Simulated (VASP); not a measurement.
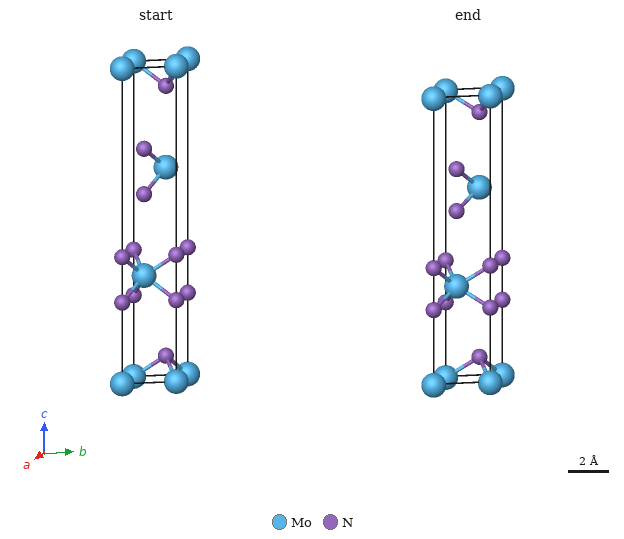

The structure of a crystal of MoN2 (a generated structure, set up in R3m) before (left) and after (right) a relaxation, at one scale.

Style: ball-and-stick. Shown: the conventional cell (3 times the calculation's cell), slightly off an axis. Lengths and directions refer to the drawn axes.

The run lets cell and atoms move.

All numbers below come from VASP, Kohn-Sham DFT of a periodic cell, LDA, VASP PAW LDA potentials, recommended.

The input:
```
ALGO = Normal ; EDIFF = 1E-6
EDIFFG = -0.01 ; ENCUT = 600
GGA = CA ; IBRION = 2
ISIF = 3 ; ISMEAR = 0
LASPH = True ; LCHARG = False
LREAL = False ; LWAVE = False
NELM = 80 ; NSW = 90
PREC = Accurate ; SIGMA = 0.03
```

Launched with:
```bash
cat potpaw_LDA.64/Mo_sv/POTCAR potpaw_LDA.64/N/POTCAR > POTCAR
mpirun -np 1 vasp_std > vasp.out
```

**What changed between the two?**

The run was cut off at its time limit before the relaxation converged, so the last structure is only a point on the way. The atom that moves furthest relative to the cell is the Mo atom (0.053 Å along −c). By element the largest moves are Mo 0.053 Å, N 0.043 Å. The drawn cell changes as follows: a = b 2.854 → 2.989 Å (+4.7 %), c 15.938 → 14.492 Å (−9.1 %); the volume changes by −0.3 %. Near-neighbour distances that change, for instance: Mo–Mo 2.854 → 2.989 Å, Mo–N 1.978 → 2.042 Å, Mo–N 2.039 → 2.009 Å. Among the angles between lasting bonds that change: Mo–N–Mo 88.8° → 96.1°, N–Mo–N 88.8° → 96.1°, N–Mo–N 69.7° → 63.1°. The space group stays R3m (No. 160). After 6 geometry steps the energy has fallen by 0.224 eV per cell of the calculation. Largest force component: 0.81 eV/Å at the start, 0.29 eV/Å at the end. Pressure: 6.78 GPa at the start and −4.04 GPa at the end.

Run time: the LDA cell relaxation behind this (3 atoms in its input) was stopped at its time limit after 50 min of wall time on one MPI rank of Intel Xeon Platinum 8488C (Sapphire Rapids). The host was shared with other jobs.
